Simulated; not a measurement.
```xyz
8

C    -0.0382   -0.3942    0.7372
N    -0.0325    0.8639    0.0000
C    -0.0382   -0.3942   -0.7372
H     0.8969    1.2684    0.0000
H    -0.9553   -0.6030    1.2768
H    -0.9553   -0.6030   -1.2768
H     0.8689   -0.7079    1.2440
H     0.8689   -0.7079   -1.2440
```

Geometry: PBE0-D4/def2-TZVP.

Theory: RKS PBE0-D4/def2-TZVPP.

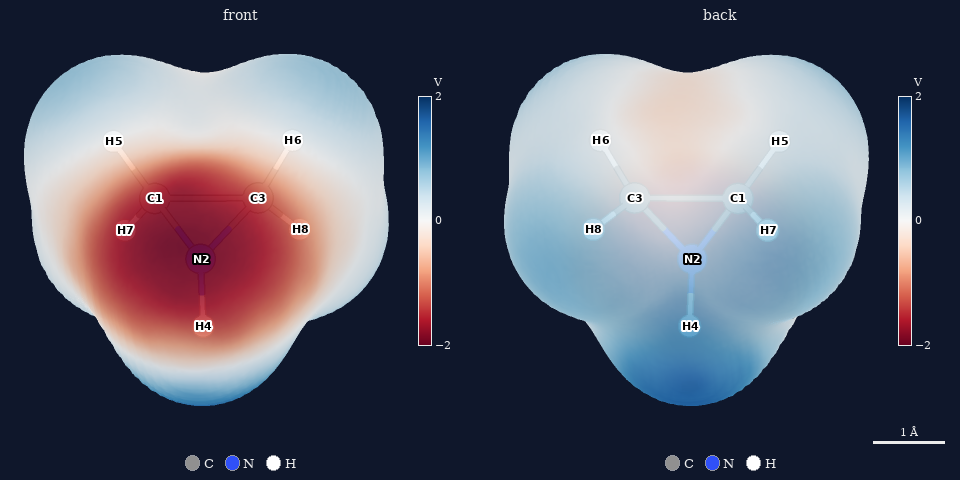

C₂H₅N (SMILES C1CN1). The electrostatic potential painted on the density surface at 0.002 e/bohr³, seen from the front and from behind; red is negative and blue positive.

Question: Where is the surface potential most negative and most positive?

Answer: The most negative region (about −1.9 V) lies over N2, the most positive (about +1.6 V) over H4. N2 is a likely acceptor of a hydrogen bond.

Cost: the PBE0-D4/def2-TZVPP single point behind this (8 atoms in its input) took 1.8 s on 2 threads of AMD EPYC 7R13. The host was shared, so the time is rough. The program was a development build.
